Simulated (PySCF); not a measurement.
## Electronic structure of C4H7NO2 (SMILES C=C(NC=O)OC) in real space

```xyz
14

C     0.2022    1.2860    0.2158
C     0.0720   -0.0176    0.0063
N     1.1197   -0.9497    0.0239
C     2.4356   -0.7216    0.2498
O     2.9586    0.3354    0.4828
O    -1.0822   -0.7047   -0.2633
C    -2.2761    0.0379   -0.3296
H    -0.6354    1.9552    0.1908
H     1.1689    1.7006    0.4180
H     0.8082   -1.8932   -0.1600
H     3.0089   -1.6671    0.1947
H    -3.0627   -0.6813   -0.5502
H    -2.4873    0.5317    0.6234
H    -2.2311    0.7879   -1.1246
```

Geometry: GFN2-xTB.

Method: CAM-B3LYP/def2-SVPD, SCF density, gas phase (PySCF 2.14.0).

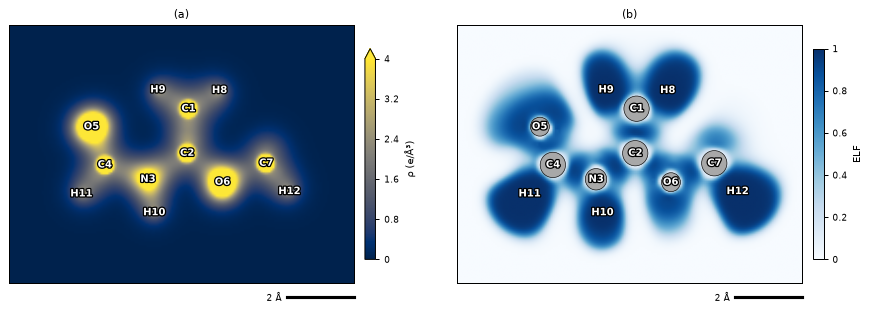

Figure 1. (a) electron density; (b) electron localisation function on the plane of atoms N3, C2 and O6. Grey discs cover the atomic cores in the ELF map.

**Describe what can be read from this map.**

The plane passes through C, N, O and H nuclei.
C–O (1.20 Å): ρ at the midpoint is about 3.4 e/Å³; the ELF peaks at about 0.85 between the atoms: a multiple bond.
C–C (1.33 Å): ρ is about 2.3 e/Å³ halfway; the ELF peaks at about 0.95 between the atoms; a short, multiple covalent bond.
C–N (1.35 Å): ρ is about 2.4 e/Å³ halfway; the ELF peaks at about 0.95 between the atoms, as expected for localised, covalent bonding.
N–H (1.01 Å): ρ at the midpoint is about 2.9 e/Å³; the ELF climbs to about 1 towards the hydrogen, as it does in any bond to H: an ordinary covalent bond to hydrogen.
C–O (1.37 Å): ρ at the midpoint is about 2.3 e/Å³, with its minimum of 1.9 e/Å³ about 0.5 Å from C; the ELF peaks at about 0.90 between the atoms: a shared but strongly polarised pair.
The ELF also peaks beside O6 and O5, away from the bonds: lone-pair regions.

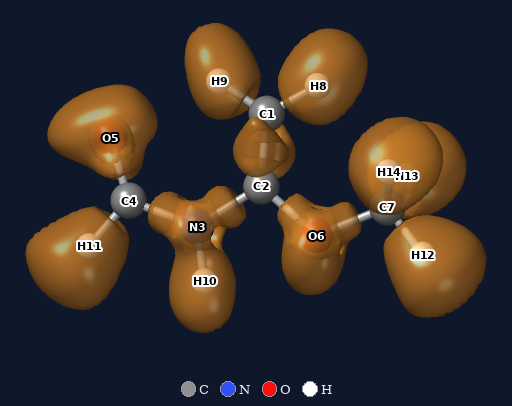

Figure 2. Isosurface of the electron localisation function at 0.75 (orange), seen at a tilt. Only the valence region is drawn (cores and ρ < 0.01 e/Å³ removed).

**Describe the localisation domains.**

The ELF exceeds this value in one region between bonded C–C atoms (shared pairs), six regions around hydrogen nuclei, two regions on O in which the atom's valence shell and bonds are merged and one joined region spread over several atoms (H, N), in which their bonds and any lone pairs are merged.

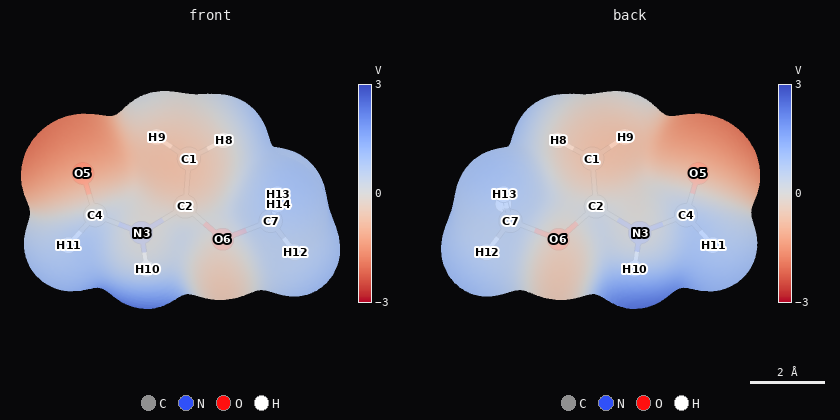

Figure 3. The molecular electrostatic potential painted on the density surface at 0.002 e/bohr³, seen from the front and from behind; the colour scale runs from red (negative) to blue (positive).

**Where is the surface potential most negative and most positive?**

The most negative region (about −1.9 V, or −44 kcal/mol for a unit charge) lies over O5, the most positive (about +2.3 V, or +53 kcal/mol for a unit charge) over H10. O5 is a likely acceptor of a hydrogen bond.

Cost: the TDDFT CAM-B3LYP/def2-SVPD run behind this (14 atoms in its input) took 69 s of wall time on one thread of Arm Neoverse N1, with a peak memory of 0.91 GiB. The host was shared, so the time is rough.
